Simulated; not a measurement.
**CH$_{4}$Cl$_{2}$OSi (SMILES CO[SiH](Cl)Cl): density, localisation and related maps**

```xyz
9

C    -0.6716   -0.1221    1.2194
O     0.5261    0.2601    0.5696
Si    0.8277    0.1888   -1.0136
Cl    0.6617   -1.7296   -1.6986
Cl   -0.5071    1.3294   -2.0599
H    -0.8922   -1.1781    1.0412
H    -0.5339    0.0374    2.2885
H    -1.5128    0.4843    0.8728
H     2.1906    0.6835   -1.2367
```

Geometry: PBE0-D4/def2-TZVP.

These are results of RKS PBE0-D4/def2-TZVPP, not measurements.

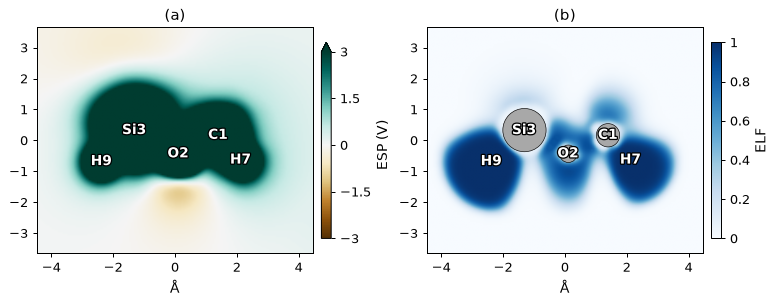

Figure 1. (a) molecular electrostatic potential; (b) electron localisation function on the plane of atoms O2, C1 and H7. Grey discs cover the atomic cores in the ELF map.

> What does the map show?

Atoms in the plane: C, O, Si and H. C–O (1.42 Å): the ELF peaks at about 0.90 between the atoms: a shared but strongly polarised pair. Si–O (1.61 Å): the ELF peaks at about 0.85 between the atoms (a polar covalent bond). C–H (1.09 Å): the ELF climbs to about 1 towards the hydrogen, as it does in any bond to H; a covalent bond by its length. Si–H (1.47 Å): the ELF climbs to about 1 towards the hydrogen. The ELF also peaks beside O2, away from the bonds: lone-pair regions. In this plane, outside the dense part of the molecule, the potential is most negative (−1.0 V) near O2.

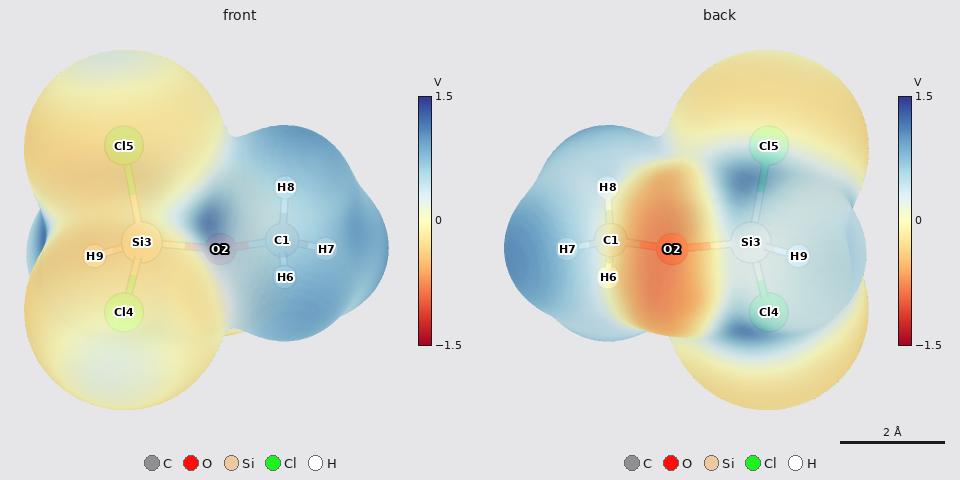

Figure 2. The molecular electrostatic potential painted on the density surface at 0.002 e/bohr³, seen from the front and from behind; red is negative and blue positive.

> Where is the surface potential most negative and most positive?

The most negative region (about −0.8 V) lies over O2, the most positive (about +1.1 V) over Si3. Cl4 shows a σ-hole: about +0.2 V at the tip opposite its bond, against about −0.2 V on its flanks. Cl5 shows a σ-hole: about +0.2 V at the tip opposite its bond, against about −0.2 V on its flanks.

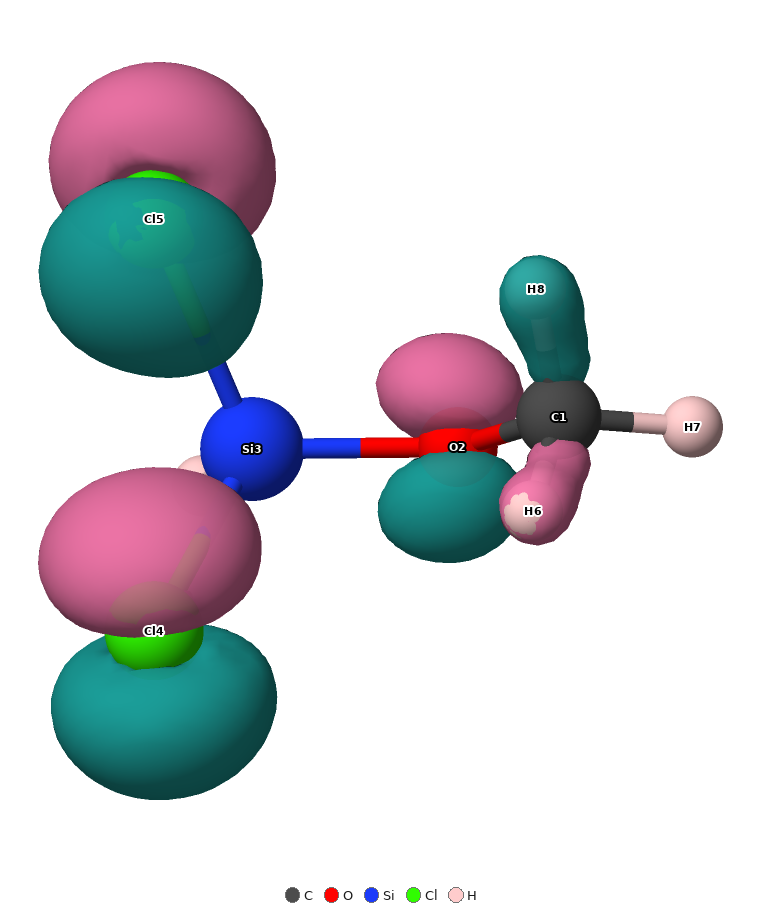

Figure 3. The HOMO−1 at ±0.15 Å⁻³ᐟ² (teal and pink are the two phases), seen at a tilt.

> Describe this orbital and give its energy.

It lies mainly on Cl4 (about 40 %), Cl5 (about 40 %) and O2 (about 10 %); largely a combination of lone pairs on Cl4, Cl5 and O2. Its energy is −9.38 eV.

A run of the PBE0-D4/def2-TZVPP single point behind this (9 atoms in its input) took 3.3 s of wall time on 4 threads of Arm Neoverse V1. Command: `dft run in.yaml --threads 4 --pin off --events-out ev --progress --plain --max-ram 10444MiB`. The host was shared with other jobs. The program was a development build.
